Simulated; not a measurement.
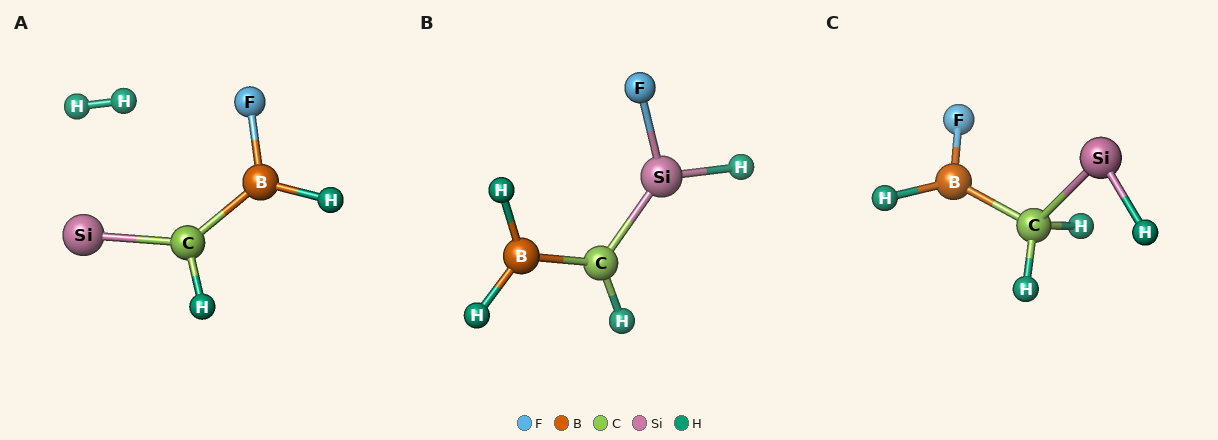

3 stationary structures of one formula. Geometries: PBE0-D4/def2-TZVP. Electronic energies: RHF-CCSD(T) (frozen core)/def2-TZVPP, without zero-point energy. No frequency run is at hand to confirm each as a minimum. Each is one conformer, not always the lowest.

### Which structure is the most stable?

B is lowest (Cs); C lies 0.262 eV above it (C1), A lies 1.279 eV above it (Cs).

Cost: 3 timed runs behind this (CCSD(T)/def2-TZVPP; inputs of 8 atoms) took 51 to 56 s of wall time each, on 2 threads of Arm Neoverse V2. The hosts were shared with other jobs. The program was a development build.
